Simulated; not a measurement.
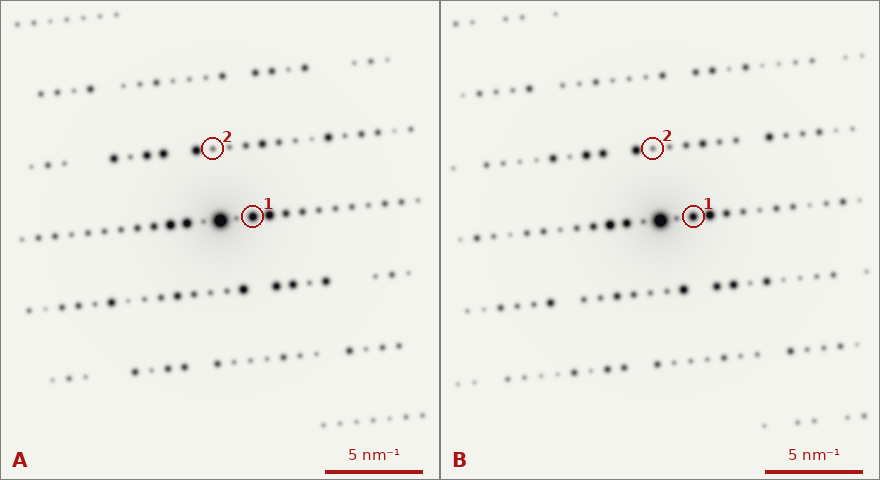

Kinematic electron diffraction patterns (300 kV, B = 0.5 Å², same scale) along [110] of the run's own cell, for the start and the end of one relaxation of Mg3F2 with DFT PBE, scalar-relativistic, plane waves, PAW. k mesh 12×12×4. The start is a generated model structure, and the relaxation ends in the nearest stationary point of its symmetry, not necessarily the ground state. Spot 1 is 0 0 -2 and spot 2 is -1 1 0 in both.

Start structure:

```yaml
crystal:
  lattice:
    - [3.10568, 0.00000, 0.00000]
    - [-1.55284, 2.68959, 0.00000]
    - [0.00000, 0.00000, 11.54184]
  atoms:
    - { symbol: Mg, position: [0.00000, 0.00000, 0.00000] }
    - { symbol: Mg, position: [0.33333, 0.66667, 0.62486] }
    - { symbol: Mg, position: [0.66667, 0.33333, 0.37514] }
    - { symbol: F, position: [0.33333, 0.66667, 0.91804] }
    - { symbol: F, position: [0.66667, 0.33333, 0.08196] }
```

Which pattern belongs to the start structure, and which to the relaxed one?

B is the start: its cell gives d(1) = 5.771 Å, d(2) = 2.690 Å and an angle of 90.0°. A is the relaxed structure, with d(1) = 5.820 Å (+0.9 %), d(2) = 2.699 Å (+0.4 %) and 90.0°.

Name reflections whose intensity changes strongly on relaxation.

1 -1 9 goes from 4.4 to 12 % of the strongest spot; 0 0 10 goes from 3.1 to 8.6 % of the strongest spot; 0 0 5 goes from 7.8 to 16 % of the strongest spot.

What did the relaxation do to the structure and the energy?

The volume changed by +1.6 % to 19.59 Å³ an atom; with the mean shift removed, the atoms moved by up to 0.10 Å relative to the cell; the space group stayed P-3m1 (No. 164); the free energy fell by 3.9 meV an atom. Relaxed cell: a = 3.117 Å, b = 3.117 Å, c = 11.641 Å, α = 90.00°, β = 90.00°, γ = 120.00°.

Time and hardware: the PBE cell relaxation behind this (5 atoms in its input) took 2 min of wall time on one thread of Intel Xeon Platinum 8259CL (Skylake/Cascade Lake), with a peak memory of 0.5 GiB. Launch command: `dft run input.yaml --threads 1 --pin off --max-ram 2560MiB --backend cpu --events-out ev --progress --plain --runs-dir out`. The host was shared with other jobs. The program was a development build.
